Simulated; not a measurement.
HCl (8 atoms in the cell), run with an electronic-structure code.

```
crystal:
  lattice:
    - [4.4210207065, -0.1018861134, 0.0125626603]
    - [-2.0245286389, 4.7445178674, -0.1088568685]
    - [-0.6841754098, -0.479535386, 10.6086836741]
  atoms:
    - { symbol: H, position: [0.5040610639, 0.8441115785, 0.7760101492] }
    - { symbol: H, position: [0.0925552044, 0.8463731006, 0.2780048686] }
    - { symbol: H, position: [0.9871438612, 0.3390537103, 0.7217817472] }
    - { symbol: H, position: [0.1040631833, 0.3463610278, 0.2242514361] }
    - { symbol: Cl, position: [0.3465590054, 0.662758773, 0.8591758427] }
    - { symbol: Cl, position: [0.0705537636, 0.6565935099, 0.3609705133] }
    - { symbol: Cl, position: [0.7697799672, 0.145772505, 0.6385283652] }
    - { symbol: Cl, position: [0.125283951, 0.1589757948, 0.1412770778] }
basis:
  ecutwfc: 420
kpoints:
  mp_grid: { grid: [6, 6, 2] }
hamiltonian:
  xc: pbe
scf:
  occupations: { method: gaussian, width: 0.02 }
  mixing: { algorithm: anderson, beta: 0.001, ndim: 1 }
  max_iter: 60
output:
  forces: true
  eigenvalues: true
  stress: true
```

Run as:
```bash
dft run input.yaml --threads 1 --pin off --max-ram 2560MiB --backend cpu --events-out ev --progress --plain --runs-dir out
```

How does the iteration go?

It converged, after 37 iterations. Up to iteration 32 density mixing fails to converge: the residual only creeps down, by about 0.3 % a step, and is still near 9 × 10⁻³. After iteration 32 the program gave up density mixing and went on by direct minimisation of the free energy, which closed the SCF. From the first spectrum the program read the system as an insulator and chose the Resta preconditioner. The input holds an odd setting (mixing far too weak). The SCF closed; whether the result suffers can't be told from this run alone.

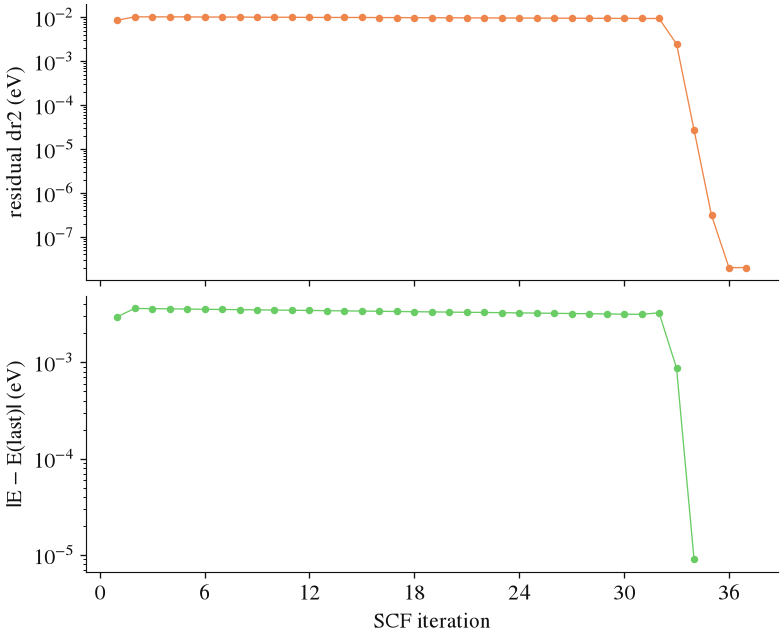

SCF iterations of a calculation: density residual dr2, distance of the Harris–Foulkes energy from its last value. Energy differences below 3 × 10⁻⁶ eV aren't drawn. The starting density is a sum of atomic densities corrected by a trained network.

The run behind this (8 atoms in its input) needed 79 s of wall time on one thread of Arm Neoverse V1, with a peak memory of 0.64 GiB. The host was shared, so the time is rough. The program was a development build.
